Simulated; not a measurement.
Run report: YOs2Si2, geometry relaxation (part 1 of 2)

- system: YOs2Si2 (I4/mmm, 5 atoms in the cell)
- method: DFT PBE, scalar-relativistic, plane waves, PAW, no spin polarisation

Figures and captions count atoms from 1; the log counts them from 0 in places.

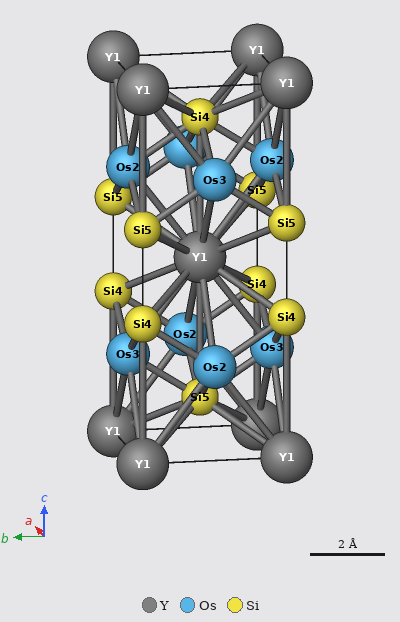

Fig. 1: The input geometry (ball-and-stick view of the cell 2 times as large as that of the calculation, set on its symmetry axes, seen at an oblique angle; atoms are numbered from 1 in the order of the input). An atom can appear more than once, as a periodic image.

### Input
```yaml
crystal:
  lattice:
    - [-1.992510108, 1.992510108, 5.2180091444]
    - [1.992510108, -1.992510108, 5.2180091444]
    - [1.992510108, 1.992510108, -5.2180091444]
  atoms:
    - { symbol: "Y", position: [0.0, 0.0, 0.0] }
    - { symbol: Os, position: [0.75, 0.25, 0.5] }
    - { symbol: Os, position: [0.25, 0.75, 0.5] }
    - { symbol: Si, position: [0.374, 0.374, 0.0] }
    - { symbol: Si, position: [0.626, 0.626, 0.0] }
basis:
  ecutwfc: 420
  ecutrho_ratio: 4
kpoints:
  mp_grid: { grid: [10, 10, 10] }
hamiltonian:
  xc: pbe
scf:
  occupations: { method: gaussian, width: 0.05 }
output:
  forces: true
  stress: true
  eigenvalues: true
relax:
  f_tol: 0.02
  max_steps: 40
  cell: { stress_tol: 0.2, fix: [volume] }
```

Run on 8 threads of Arm Neoverse V1, 24 GiB of memory available, shared host.

Run as:
```bash
dft run input.yaml --threads 8 --pin off --max-ram 15360MiB --backend cpu --events-out ev --progress --plain --runs-dir out
```

### The program's output
```
basis.fft_grid_basis auto: the FFT boxes are laid along the combinations [[1, 0, 1], [0, 1, 1], [0, 0, 1]] of the cell's own vectors, 3.985, 3.985 and 5.930 Å long. The dense box has 27×27×40 points. Along the cell's own vectors, as sized, it would have 40×40×40, 2.19 times as many. Of the 16 symmetry operations that the crystal satisfies within crystal.symmetry.tolerance (time reversal apart; of a slab, those that keep its plane) the dense box along the cell's own vectors carries 16, and the one as laid loses 12 of those. basis.fft_grid_basis: typed keeps the cell's own vectors: state it where this run's energies or levels are differenced outside the engine with another run's, or held beside a run that keeps those vectors.
Engine: dft, aarch64-unknown-linux-gnu
Pseudopotentials: kind: paw
Pseudopotential: Y, paw, valence charge 11, recommended cutoff 420 eV (normal), Y.paw
Pseudopotential: Os, paw, valence charge 16, recommended cutoff 420 eV (normal), Os.paw
Pseudopotential: Si, paw, valence charge 4, recommended cutoff 420 eV (normal), Si.paw
Functional definition: PBE
  parameter kappa = 0.804
  parameter beta = 0.06672455060314922
  exchange = pbe_x(kappa = kappa, mu = beta*pi^2/3)
  correlation = pbe_c(beta = beta)
Crystal: 5 atoms, lattice volume = 82.864 Å³
Basis set: ecut = 420 eV, 1613 PW (Γ), FFT grids on a1+a3, a2+a3, a3, exchange–correlation on 54×54×80 points (8 copies of the dense FFT grid, shifted against one another)
Bands: 31, of which v1, the nominal top of the filled ones, is band 26 counted from 1 (25 counted from 0)
Symmetry: 16 space group operations
Space group: I4/mmm (ITA 139), of the structure as read, at distance tolerance 4.4e-5 Å
k-points: 102 of 1000
Non-local potential: Y, projectors of the file, l = 0: 3, l = 1: 2, l = 2: 2, l = 3: 1
Non-local potential: Os, projectors of the file, l = 0: 3, l = 1: 2, l = 2: 2, l = 3: 1
Non-local potential: Si, projectors of the file, l = 0: 2, l = 1: 2, l = 2: 2
PAW form: soft (Blöchl's): semilocal exchange-correlation on the pseudo side does not see the compensation charge
PAW one-centre angular grid: Y, 590 points (default); XC on 64 Gauss nodes
PAW one-centre angular grid: Os, 590 points (default); XC on 64 Gauss nodes
PAW one-centre angular grid: Si, 110 points (default); XC on 64 Gauss nodes
Initial density: superposition of atomic densities (neutral atoms: chi_scale 0, normalization atom), corrected by the library's trained network
Initial wavefunctions: pseudopotential atomic-orbital guess
Functional: x = pbe(κ = 0.804, μ = 0.2195149727645171), c = pbe(β = 0.06672455060314922)
SCF iter   1: F=—  HF=-27892.586403 eV  |F-HF|=—  |Δ(HF+E_count)|=         —  Δρ=3.98e-3  dr2=2.18e-2  ethr=1.77e-3  ⟨swp⟩=5.9  Hψ=12943  notcnv=0
preconditioner: auto → Kerker (q_TF=auto, 2.516 Å⁻¹)  [metal: Δε(μ)=0.014 eV  Ē_g=9.621 eV  σ=0.050 eV  W_gap=0.16  n_scr=24 (ndim 8)  ℏωp=23.4 eV  f_vac=0.000  D(μ)=3.03/eV (n_scr^D=32)]
SCF iter   2: F=—  HF=-27892.585267 eV  |F-HF|=—  |Δ(HF+E_count)|=   1.14e-3  Δρ=2.24e-3  dr2=8.89e-3  ethr=4.28e-5  ⟨swp⟩=1.7  Hψ=4404  notcnv=0  defer=1
SCF iter   3: F=—  HF=-27892.583957 eV  |F-HF|=—  |Δ(HF+E_count)|=   1.31e-3  Δρ=3.91e-4  dr2=1.31e-4  ethr=1.74e-5  ⟨swp⟩=2.3  Hψ=4052  notcnv=0  defer=1
SCF iter   4: F=—  HF=-27892.583925 eV  |F-HF|=—  |Δ(HF+E_count)|=   3.26e-5  Δρ=1.09e-4  dr2=2.65e-5  ethr=2.56e-7  ⟨swp⟩=2.0  Hψ=4395  notcnv=0  defer=1
SCF iter   5: F=—  HF=-27892.583896 eV  |F-HF|=—  |Δ(HF+E_count)|=   2.82e-5  Δρ=3.34e-5  dr2=1.04e-6  ethr=5.19e-8  ⟨swp⟩=2.1  Hψ=3609  notcnv=0  defer=2
SCF iter   6: F=-27892.583896 eV  HF=-27892.583896 eV  |F-HF|=3.12e-8  |Δ(HF+E_count)|=   1.11e-7  Δρ=7.75e-6  dr2=7.08e-8  ethr=1.96e-10  ⟨swp⟩=7.7  Hψ=13048  notcnv=0
SCF 1 converged in 6 iterations: F = -27892.583896 eV  dr2 = 7.08e-8
  greatest PAW one-centre occupation: 1.000 electrons in one spin orbital (limit 2), on the Os atom at site 2 (counted from 0), in its partial waves of l = 0
relax step   1: F+E_penalty+E_count = -27892.58389613 eV  Δ(F+E_penalty+E_count) = +0.000e0 eV  max|allowed force component| = 7.367e-1 eV/Å  Δτ_max = 0.0000 Å  P = +5.617 GPa  Ω = 82.864 Å³  fix = [volume]  reactions: volume +5.617 GPa  (6 SCF iters, dr2 threshold 1.00e-7 eV, accepted)
Basis set: ecut = 420 eV, 1653 PW (Γ), FFT grids on a1+a3, a2+a3, a3, exchange–correlation on 54×54×80 points (8 copies of the dense FFT grid, shifted against one another)
Initial density: handed on by an earlier stage of this run
Initial wavefunctions: those handed on with the density
iter 1 solved again at ethr=1.12e-4 eV; its pass at ethr=3.10e-3 eV (dr2=5.73e-2 eV) is discarded
SCF iter   1: F=—  HF=-27892.887539 eV  |F-HF|=—  |Δ(HF+E_count)|=         —  Δρ=6.75e-3  dr2=5.81e-2  ethr=1.12e-4  ⟨swp⟩=1.0  Hψ=17992  notcnv=0
preconditioner: auto → Kerker (q_TF=auto, 2.516 Å⁻¹)  [metal: Δε(μ)=0.007 eV  Ē_g=9.602 eV  σ=0.050 eV  W_gap=0.08  n_scr=22 (ndim 8)  ℏωp=23.4 eV  f_vac=0.000  D(μ)=4.00/eV (n_scr^D=32)]
SCF iter   2: F=—  HF=-27892.880918 eV  |F-HF|=—  |Δ(HF+E_count)|=   6.62e-3  Δρ=3.77e-3  dr2=1.94e-2  ethr=1.12e-4  ⟨swp⟩=1.0  Hψ=3162  notcnv=0
SCF iter   3: F=—  HF=-27892.877307 eV  |F-HF|=—  |Δ(HF+E_count)|=   3.61e-3  Δρ=6.08e-4  dr2=4.53e-4  ethr=3.80e-5  ⟨swp⟩=1.7  Hψ=3464  notcnv=0
SCF iter   4: F=—  HF=-27892.877195 eV  |F-HF|=—  |Δ(HF+E_count)|=   1.12e-4  Δρ=1.39e-4  dr2=1.96e-5  ethr=8.88e-7  ⟨swp⟩=2.2  Hψ=4518  notcnv=0
SCF iter   5: F=—  HF=-27892.877195 eV  |F-HF|=—  |Δ(HF+E_count)|=   2.22e-7  Δρ=3.26e-5  dr2=6.59e-7  ethr=3.85e-8  ⟨swp⟩=2.2  Hψ=4705  notcnv=0
SCF iter   6: F=-27892.877195 eV  HF=-27892.877195 eV  |F-HF|=3.74e-9  |Δ(HF+E_count)|=   1.33e-7  Δρ=6.43e-6  dr2=3.40e-8  ethr=9.80e-10  ⟨swp⟩=5.7  Hψ=12502  notcnv=0
SCF 2 converged in 6 iterations: F = -27892.877195 eV  dr2 = 3.40e-8
relax step   2: F+E_penalty+E_count = -27892.87719518 eV  Δ(F+E_penalty+E_count) = -2.933e-1 eV  max|allowed force component| = 1.187e-1 eV/Å  Δτ_max = 0.0194 Å  P = +2.867 GPa  Ω = 82.864 Å³  energy of the carried Pulay correction = +1.091e-15 eV  fix = [volume]  reactions: volume +2.867 GPa  (6 SCF iters, dr2 threshold 5.00e-7 eV, accepted)
Basis set: ecut = 420 eV, 1637 PW (Γ), FFT grids on a1+a3, a2+a3, a3, exchange–correlation on 54×54×80 points (8 copies of the dense FFT grid, shifted against one another)
iter 1 solved again at ethr=9.50e-5 eV; its pass at ethr=3.10e-3 eV (dr2=4.85e-2 eV) is discarded
SCF iter   1: F=—  HF=-27892.929696 eV  |F-HF|=—  |Δ(HF+E_count)|=         —  Δρ=5.24e-3  dr2=4.82e-2  ethr=9.50e-5  ⟨swp⟩=1.0  Hψ=16259  notcnv=0
preconditioner: auto → Kerker (q_TF=auto, 2.516 Å⁻¹)  [metal: Δε(μ)=0.011 eV  Ē_g=9.586 eV  σ=0.050 eV  W_gap=0.12  n_scr=30 (ndim 8)  ℏωp=23.4 eV  f_vac=0.000  D(μ)=3.11/eV (n_scr^D=30)]
SCF iter   2: F=—  HF=-27892.924268 eV  |F-HF|=—  |Δ(HF+E_count)|=   5.43e-3  Δρ=2.76e-3  dr2=1.52e-2  ethr=9.44e-5  ⟨swp⟩=1.0  Hψ=3162  notcnv=0
SCF iter   3: F=—  HF=-27892.921674 eV  |F-HF|=—  |Δ(HF+E_count)|=   2.59e-3  Δρ=4.97e-4  dr2=4.50e-4  ethr=2.98e-5  ⟨swp⟩=2.1  Hψ=3803  notcnv=0
SCF iter   4: F=—  HF=-27892.921556 eV  |F-HF|=—  |Δ(HF+E_count)|=   1.18e-4  Δρ=1.09e-4  dr2=9.36e-6  ethr=8.82e-7  ⟨swp⟩=2.0  Hψ=4385  notcnv=0
SCF iter   5: F=—  HF=-27892.921556 eV  |F-HF|=—  |Δ(HF+E_count)|=   4.44e-7  Δρ=2.82e-5  dr2=6.34e-7  ethr=1.84e-8  ⟨swp⟩=2.2  Hψ=4840  notcnv=0
SCF iter   6: F=-27892.921557 eV  HF=-27892.921557 eV  |F-HF|=1.50e-9  |Δ(HF+E_count)|=   6.06e-8  Δρ=5.47e-6  dr2=2.51e-8  ethr=9.80e-10  ⟨swp⟩=5.5  Hψ=12357  notcnv=0
SCF 3 converged in 6 iterations: F = -27892.921557 eV  dr2 = 2.51e-8
relax step   3: F+E_penalty+E_count = -27892.92155650 eV  Δ(F+E_penalty+E_count) = -4.436e-2 eV  max|allowed force component| = 1.656e-1 eV/Å  Δτ_max = 0.0205 Å  P = +2.739 GPa  Ω = 82.864 Å³  energy of the carried Pulay correction = -1.084e-17 eV  fix = [volume]  reactions: volume +2.739 GPa  (6 SCF iters, dr2 threshold 5.00e-7 eV, accepted)
iter 1 solved again at ethr=4.59e-7 eV; its pass at ethr=3.10e-3 eV (dr2=2.34e-4 eV) is discarded
SCF iter   1: F=—  HF=-27892.923986 eV  |F-HF|=—  |Δ(HF+E_count)|=         —  Δρ=5.93e-4  dr2=3.29e-4  ethr=4.59e-7  ⟨swp⟩=3.0  Hψ=16306  notcnv=0
preconditioner: auto → Kerker (q_TF=auto, 2.516 Å⁻¹)  [metal: Δε(μ)=0.004 eV  Ē_g=9.589 eV  σ=0.050 eV  W_gap=0.04  n_scr=30 (ndim 8)  ℏωp=23.4 eV  f_vac=0.000  D(μ)=3.04/eV (n_scr^D=30)]
SCF iter   2: F=—  HF=-27892.923896 eV  |F-HF|=—  |Δ(HF+E_count)|=   8.95e-5  Δρ=3.46e-4  dr2=1.14e-4  ethr=4.59e-7  ⟨swp⟩=1.1  Hψ=3175  notcnv=0
SCF iter   3: F=—  HF=-27892.923861 eV  |F-HF|=—  |Δ(HF+E_count)|=   3.51e-5  Δρ=3.28e-5  dr2=8.64e-7  ethr=2.23e-7  ⟨swp⟩=2.0  Hψ=4342  notcnv=0
iter 4 did not close the SCF: its close was put off for the readings that it lacked (scf_convergence_deferred on its scf_iter line)
SCF iter   4: F=-27892.923861 eV  HF=-27892.923861 eV  |F-HF|=3.13e-8  |Δ(HF+E_count)|=   2.00e-7  Δρ=8.19e-6  dr2=8.00e-8  ethr=1.69e-9  ⟨swp⟩=2.0  Hψ=4590  notcnv=0
iter 5 did not close the SCF: its close was put off for the readings that it lacked (scf_convergence_deferred on its scf_iter line)
SCF iter   5: F=-27892.923861 eV  HF=-27892.923861 eV  |F-HF|=2.81e-9  |Δ(HF+E_count)|=   3.03e-9  Δρ=2.11e-6  dr2=6.58e-9  ethr=1.57e-10  ⟨swp⟩=2.5  Hψ=4793  notcnv=0
SCF iter   6: F=-27892.923861 eV  HF=-27892.923861 eV  |F-HF|=1.38e-10  |Δ(HF+E_count)|=  8.11e-10  Δρ=4.75e-7  dr2=3.00e-10  ethr=1.29e-11  ⟨swp⟩=1.3  Hψ=8137  notcnv=0
SCF 4 converged in 6 iterations: F = -27892.923861 eV  dr2 = 3.00e-10
relax step   4: F+E_penalty+E_count = -27892.92386086 eV  Δ(F+E_penalty+E_count) = -2.304e-3 eV  max|allowed force component| = 1.630e-2 eV/Å  Δτ_max = 0.0049 Å  P = +3.032 GPa  Ω = 82.864 Å³  energy of the carried Pulay correction = -3.613e-18 eV  fix = [volume]  reactions: volume +3.032 GPa  (6 SCF iters, dr2 threshold 5.00e-7 eV, accepted)
Basis set: ecut = 420 eV, 1637 PW (Γ), FFT grids on a1+a3, a2+a3, a3, exchange–correlation on 60×60×80 points (8 copies of the dense FFT grid, shifted against one another)
Initial wavefunctions: pseudopotential atomic-orbital guess (no wavefunctions were taken with the density)
iter 1 solved again at ethr=1.14e-7 eV; its pass at ethr=3.10e-3 eV (dr2=5.81e-5 eV) is discarded
SCF iter   1: F=—  HF=-27892.924055 eV  |F-HF|=—  |Δ(HF+E_count)|=         —  Δρ=3.54e-4  dr2=3.89e-6  ethr=1.14e-7  ⟨swp⟩=3.0  Hψ=21122  notcnv=0
preconditioner: auto → Kerker (q_TF=auto, 2.516 Å⁻¹)  [metal: Δε(μ)=0.004 eV  Ē_g=9.588 eV  σ=0.050 eV  W_gap=0.05  n_scr=30 (ndim 8)  ℏωp=23.4 eV  f_vac=0.000  D(μ)=3.01/eV (n_scr^D=30)]
SCF iter   2: F=—  HF=-27892.924189 eV  |F-HF|=—  |Δ(HF+E_count)|=   1.34e-4  Δρ=1.80e-4  dr2=9.78e-7  ethr=7.63e-9  ⟨swp⟩=1.0  Hψ=3166  notcnv=0
SCF iter   3: F=—  HF=-27892.924236 eV  |F-HF|=—  |Δ(HF+E_count)|=   4.68e-5  Δρ=4.32e-6  dr2=3.51e-9  ethr=1.92e-9  ⟨swp⟩=2.4  Hψ=5142  notcnv=0
iter 4 did not close the SCF: its close was put off for the readings that it lacked (scf_convergence_deferred on its scf_iter line)
SCF iter   4: F=-27892.924236 eV  HF=-27892.924236 eV  |F-HF|=1.86e-10  |Δ(HF+E_count)|=   9.99e-9  Δρ=4.95e-7  dr2=5.72e-11  ethr=6.87e-12  ⟨swp⟩=2.4  Hψ=5662  notcnv=0
iter 5 did not close the SCF: its close was put off for the readings that it lacked (scf_convergence_deferred on its scf_iter line)
SCF iter   5: F=-27892.924236 eV  HF=-27892.924236 eV  |F-HF|=7.28e-12  |Δ(HF+E_count)|=  1.93e-10  Δρ=5.38e-8  dr2=3.37e-12  ethr=1.00e-12  ⟨swp⟩=1.0  Hψ=3162  notcnv=0
iter 6 did not close the SCF: its close was put off for the readings that it lacked (scf_convergence_deferred on its scf_iter line)
SCF iter   6: F=-27892.924236 eV  HF=-27892.924236 eV  |F-HF|=1.46e-11  |Δ(HF+E_count)|=  7.28e-12  Δρ=1.04e-8  dr2=2.05e-13  ethr=1.00e-12  ⟨swp⟩=1.0  Hψ=3162  notcnv=0
iter 7 did not close the SCF: its close was put off for the readings that it lacked (scf_convergence_deferred on its scf_iter line)
SCF iter   7: F=-27892.924236 eV  HF=-27892.924236 eV  |F-HF|=1.46e-11  |Δ(HF+E_count)|=  1.82e-11  Δρ=2.70e-9  dr2=6.68e-15  ethr=1.00e-12  ⟨swp⟩=1.0  Hψ=3162  notcnv=0
SCF iter   8: F=-27892.924236 eV  HF=-27892.924236 eV  |F-HF|=3.64e-12  |Δ(HF+E_count)|=  3.64e-12  Δρ=5.09e-10  dr2=2.84e-16  ethr=1.00e-12  ⟨swp⟩=1.0  Hψ=6732  notcnv=0
SCF 5 converged in 8 iterations: F = -27892.924236 eV  dr2 = 2.84e-16
relax step   5: F+E_penalty+E_count = -27892.92423572 eV  Δ(F+E_penalty+E_count) = -3.749e-4 eV  max|allowed force component| = 1.644e-2 eV/Å  Δτ_max = 0.0000 Å  P = +3.037 GPa  Ω = 82.864 Å³  fix = [volume]  reactions: volume +3.037 GPa  stress off target by 4.31e-2 GPa on what of the cell is left free  SCF on the basis re-selected at this cell (its energy is not comparable with the rows above)  (8 SCF iters)
```

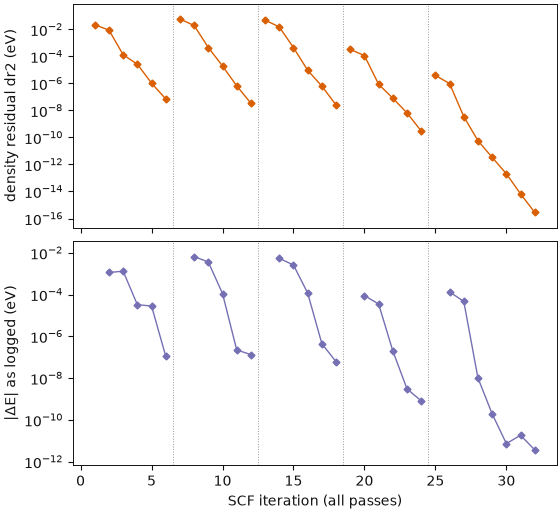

Fig. 2: Convergence of the self-consistent field: density residual dr2 and size of the energy change against the SCF iteration. The dotted lines part the SCF passes of the relaxation: geometry steps, rejected trials and re-solves on a re-selected basis. The 5 passes take 6 to 8 iterations each, 32 in all.

Timing: the PBE fixed-volume relaxation behind this (5 atoms in its input) took 11 s on 8 threads of Arm Neoverse V1. The machine was shared with other jobs. The program was a development build.
